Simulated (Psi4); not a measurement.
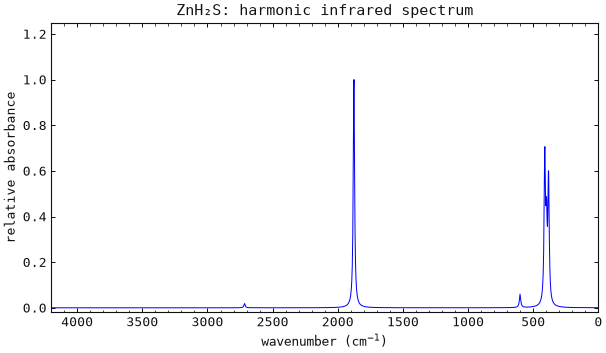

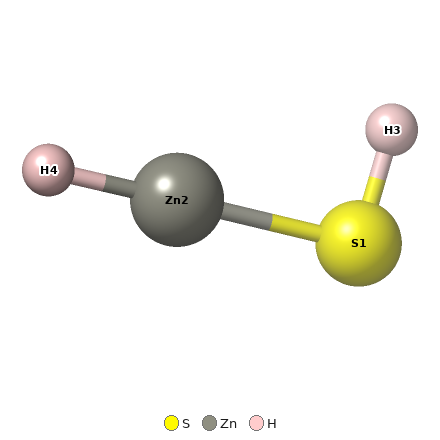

Infrared spectrum of ZnH₂S, SMILES [SH][ZnH], singlet. Unscaled harmonic wavenumbers and double-harmonic intensities, M06-2X/def2-SVP, Psi4 1.11, at a geometry relaxed at this level, isolated molecule. Lorentzian lines of 12 cm⁻¹ full width. Close modes add up in the curve.

Q: Which is the highest mode?

A: 2715.3 cm⁻¹ (2.8 km/mol).

Q: Which lines are the most intense?

A: 1876.2 cm⁻¹ (152.3 km/mol), 411.6 cm⁻¹ (96.2 km/mol) and 382.7 cm⁻¹ (82.4 km/mol).

Q: List the modes.

A:
```
  cm⁻¹  km/mol
 382.7    82.4
 398.4    46.1
 411.6    96.2
 601.0     8.9
1876.2   152.3
2715.3     2.8
```

Note: double-zeta basis.

Cost: the Psi4 run behind this (4 atoms in its input) took 57 s on one thread of Intel Xeon 6975P-C (Granite Rapids). Launch command: `psi4 h2szn.dat h2szn.out -n 1`. The host was shared with other jobs, which can slow a run.
